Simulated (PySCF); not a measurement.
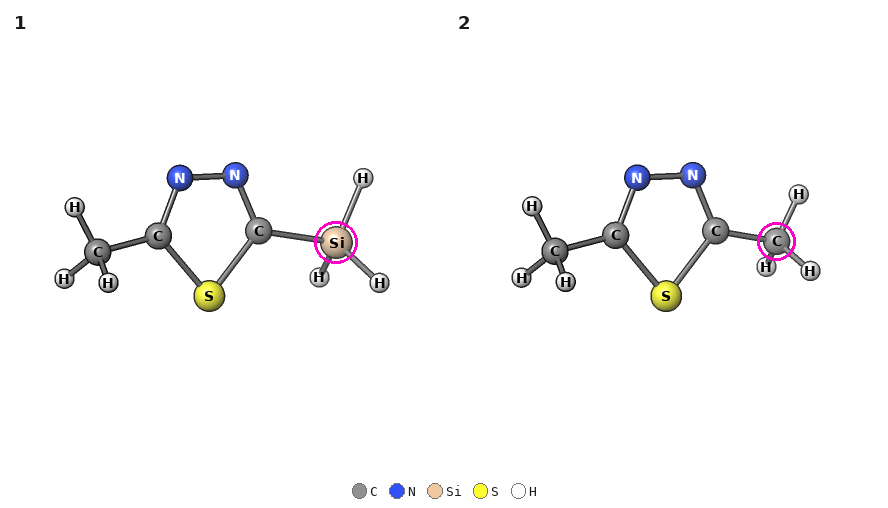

2 molecules with one skeleton, seen from the same side and at one scale; the atom that differs is circled. Charge 0, singlet. Computed geometries: GFN2-xTB optimisations, one conformation each. Properties computed with PySCF 2.14.0.

One atom differs, called X below: Si in panel 1, C in panel 2. Their formulas are C3H6N2SSi (`Cc1nnc([SiH3])s1`), C4H6N2S (`Cc1nnc(C)s1`).

In which is the length of X–C larger (GFN2-xTB)?

Answer. In panel 1 (X = Si).

In which is the dipole moment larger (PBE0/pcSseg-1)?

Answer. In panel 2 (X = C).

Give the values. With GFN2-xTB: length of X–C (Å), mean length of X–H (Å), mean angle C–X–H (°). With PBE0/pcSseg-1: dipole moment (D), HOMO energy (Kohn–Sham orbital) (eV), HOMO–LUMO gap (eV), Hirshfeld charge of X (e), GIAO shielding of the C bonded to X (ppm).

| quantity | 1 (Si) | 2 (C) | 2 − 1 |
| --- | --- | --- | --- |
| length of X–C (Å) | 1.881 | 1.478 | −0.403 |
| mean length of X–H (Å) | 1.461 | 1.088 | −0.373 |
| mean angle C–X–H (°) | 107.1 | 109.9 | +2.8 |
| dipole moment (D) | 2.89 | 3.09 | +0.20 |
| HOMO energy (Kohn–Sham orbital) (eV) | −7.53 | −7.42 | +0.11 |
| HOMO–LUMO gap (eV) | 6.17 | 6.47 | +0.30 |
| Hirshfeld charge of X (e) | 0.32 | −0.12 | −0.44 |
| GIAO shielding of the C bonded to X (ppm) | 20.9 | 16.2 | −4.7 |

The geometry is semi-empirical. Around Si such bond lengths and angles can be off by a tenth of an ångström or more and by several degrees, and values that hang on the shape move with them.

Of two timed runs behind this (PBE0/pcSseg-1 NMR shielding; inputs of 13 atoms), the shorter needed 50 s of wall time and the longer 51 s, on one thread (processor not recorded).
